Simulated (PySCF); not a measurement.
NMR shielding calculation of C4H7FO3

C4H7FO3, computed with GIAO OLYP/6-311+G(2d,p) NMR shielding, non-relativistic, gas phase (PySCF 2.14.0).

The geometry comes from this level: GFN2-xTB. Figures and captions count atoms from 1; the log counts them from 0 in places.

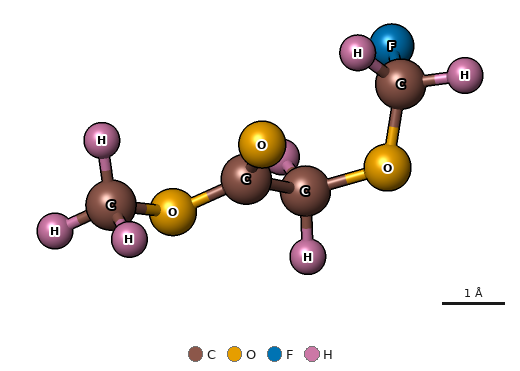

Figure 1. The input geometry (ball-and-stick view, seen at a tilt).

### Summary

- outcome: converged
- total energy: −482.146909 hartree
- HOMO: −6.38 eV
- LUMO: −0.99 eV
- dipole moment: 2.51 D
- isotropic shielding, C: 18.8 to 134.3 ppm
- isotropic shielding, O: −65.6 to 231.9 ppm
- isotropic shielding, F: 345.0 ppm
- isotropic shielding, H: 25.5 to 28.4 ppm
- hardware: 1 CPU thread, shared host
- wall time: 51 s
- peak memory: 0.84 GiB

### Notes

Settings chosen away from the usual ones: OLYP/6-311+G(2d,p).

### The input
```
{"job": {"kind": "nmr", "xc": "OLYP", "basis": "6-311+G(2d,p)", "pop": true}, "charge": 0, "multiplicity": 1}
C     -2.789797     0.030089    -0.364233
O     -1.582256    -0.673916    -0.087493
C     -0.480341     0.069778     0.026165
O     -0.454686     1.264121    -0.094814
C      0.723318    -0.820118     0.312428
O      1.894926    -0.093534     0.621119
C      2.475191     0.562692    -0.433561
F      2.999821    -0.340965    -1.336827
H     -3.557974    -0.727572    -0.492484
H     -2.681163     0.627684    -1.271113
H     -3.037868     0.692457     0.466974
H      0.509384    -1.435322     1.188657
H      0.882586    -1.483805    -0.548196
H      1.780824     1.194356    -1.003290
H      3.313621     1.142044    -0.035073
```

The first line tells a small driver script what to run in PySCF; the rest is the geometry in Å.

Run as:
```bash
OMP_NUM_THREADS=1 python <driver script> task.json out
```

### Output
```
coarse grid: 13032 points
cycle   1  E = -481.8711706234  dE =  1.153e+00  |g| = 1.181e+00  |ddm| = 3.558e+00
cycle   2  E = -480.7276046057  dE =  1.144e+00  |g| = 2.670e+00  |ddm| = 6.404e+00
cycle   3  E = -482.0502073361  dE = -1.323e+00  |g| = 5.718e-01  |ddm| = 5.831e+00
cycle   4  E = -482.1093154671  dE = -5.911e-02  |g| = 2.016e-01  |ddm| = 5.290e-01
cycle   5  E = -482.1158424562  dE = -6.527e-03  |g| = 5.801e-02  |ddm| = 1.545e-01
cycle   6  E = -482.1165020444  dE = -6.596e-04  |g| = 1.981e-02  |ddm| = 7.930e-02
cycle   7  E = -482.1165713512  dE = -6.931e-05  |g| = 5.776e-03  |ddm| = 1.690e-02
cycle   8  E = -482.1165772591  dE = -5.908e-06  |g| = 1.617e-03  |ddm| = 4.833e-03
final grid: 127664 points
cycle   9  E = -482.1467426334  dE = -1.140e-04  |g| = 3.230e-02  |ddm| = 1.284e-01
cycle  10  E = -482.1461526322  dE =  5.900e-04  |g| = 6.606e-02  |ddm| = 5.827e-02
cycle  11  E = -482.1468942637  dE = -7.416e-04  |g| = 8.711e-03  |ddm| = 4.413e-02
cycle  12  E = -482.1469072172  dE = -1.295e-05  |g| = 3.062e-03  |ddm| = 7.559e-03
cycle  13  E = -482.1469087086  dE = -1.491e-06  |g| = 1.058e-03  |ddm| = 2.868e-03
cycle  14  E = -482.1469089586  dE = -2.500e-07  |g| = 1.606e-04  |ddm| = 9.074e-04
cycle  15  E = -482.1469089627  dE = -4.078e-09  |g| = 6.702e-05  |ddm| = 2.314e-04
cycle  16  E = -482.1469089634  dE = -7.034e-10  |g| = 1.570e-05  |ddm| = 5.742e-05
```

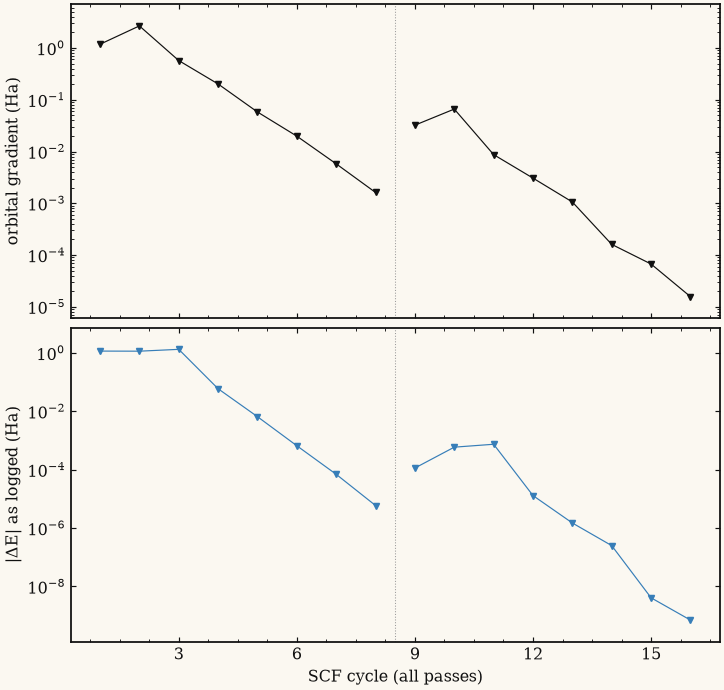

Figure 2. Convergence of the self-consistent field: orbital gradient and size of the energy change against the SCF cycle. The dotted line marks the change from a coarse to the final integration grid. The first 8 cycles use a coarse grid, the final grid takes over at cycle 9, and the field converges after 16 cycles in all.

```
converged SCF energy = -482.1469089634

GIAO shielding tensors (ppm)
atom      isotropic    diamagn.    paramagn.     s11        s22        s33       span
  0 C      134.328     242.491    -108.163    103.851    119.535    179.598     75.747
  1 O      146.215     384.490    -238.275    -26.373    229.509    235.509    261.882
  2 C       18.829     259.459    -240.630    -72.283     57.448     71.322    143.606
  3 O      -65.641     401.481    -467.122   -330.785   -187.327    321.190    651.975
  4 C      122.568     246.956    -124.388     93.940    106.618    167.146     73.206
  5 O      231.883     365.698    -133.815    174.913    245.214    275.523    100.610
  6 C       81.966     242.896    -160.929     54.410     81.001    110.488     56.078
  7 F      344.973     459.701    -114.728    236.876    370.089    427.953    191.078
  8 H       28.392      28.950      -0.558     25.145     27.047     32.985      7.839
  9 H       27.863      28.357      -0.494     24.481     26.071     33.038      8.557
 10 H       28.107      28.227      -0.120     24.688     25.960     33.673      8.985
 11 H       27.596      30.862      -3.266     22.868     28.287     31.633      8.765
 12 H       26.955      30.106      -3.152     22.356     27.531     30.976      8.621
 13 H       25.494      29.685      -4.191     20.483     27.261     28.740      8.257
 14 H       26.278      28.246      -1.968     22.012     26.716     30.104      8.092
```

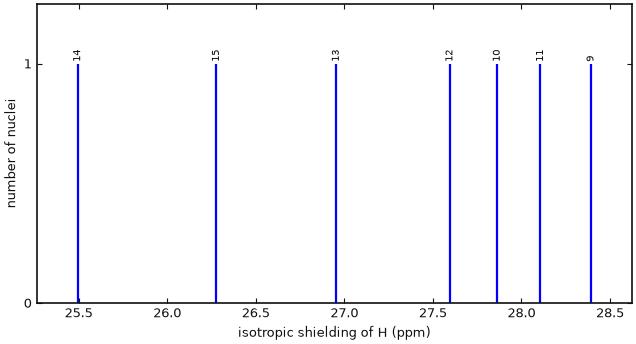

Figure 3. Isotropic shieldings of the hydrogen nuclei in this fixed geometry, labelled by atom number; shielding grows to the right, so chemical shift grows to the left. The least shielded is H14 (25.5 ppm), the most shielded H9 (28.4 ppm).

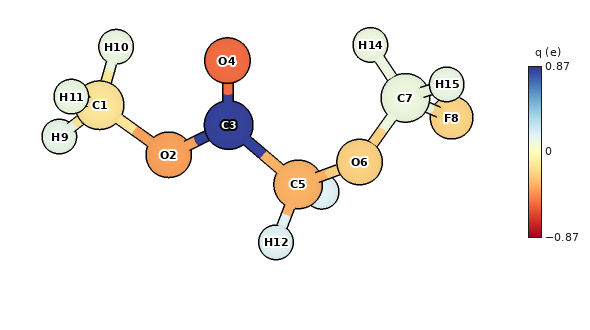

Figure 4. ESP-fitted charges, as the colour of each atom (ball-and-stick view, seen at a tilt; atoms are numbered from 1 in the order of the input). By element: C −0.33 to +0.83, O −0.52 to −0.22, F −0.21 and H +0.10 to +0.17 e.

Hardware: one thread of Arm Neoverse V2. The machine was shared with other jobs.
